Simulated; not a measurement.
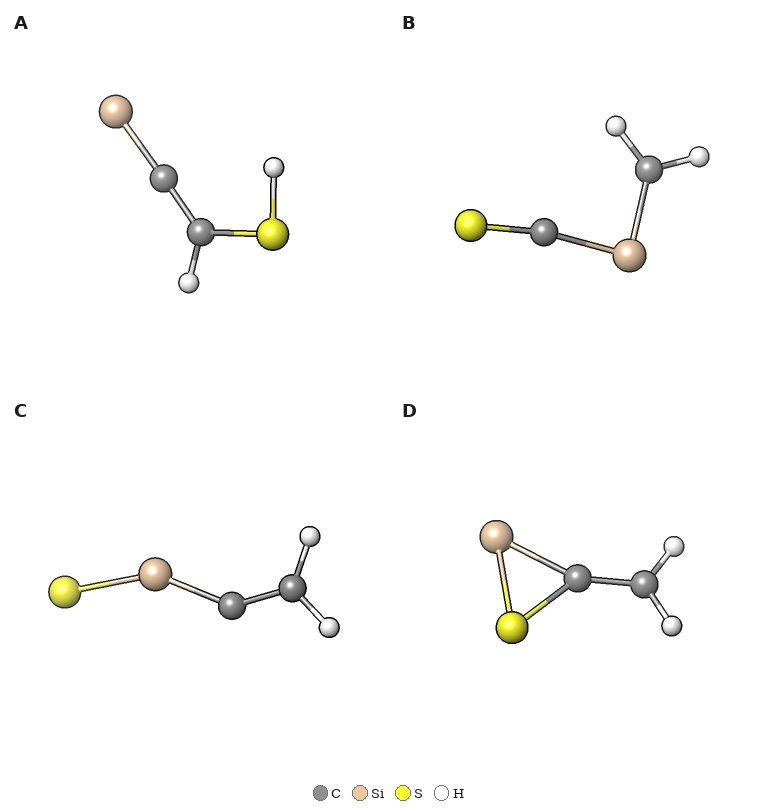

4 stationary structures of one formula. Geometries: PBE0-D4/def2-TZVP. Electronic energies: RHF-CCSD(T) (frozen core)/def2-TZVPP, without zero-point energy. No frequency run is at hand to confirm each as a minimum.

Which structure is the most stable?

D is lowest (Cs); C lies 21.9 kcal/mol above it, A lies 35.8 kcal/mol above it (Cs), B lies 42.6 kcal/mol above it (Cs).

Time and hardware: 4 timed runs behind this (CCSD(T)/def2-TZVPP; inputs of 6 atoms) took 28 to 32 s of wall time each, on 2 threads of Arm Neoverse V1. The hosts were shared with other jobs. The program was a development build.
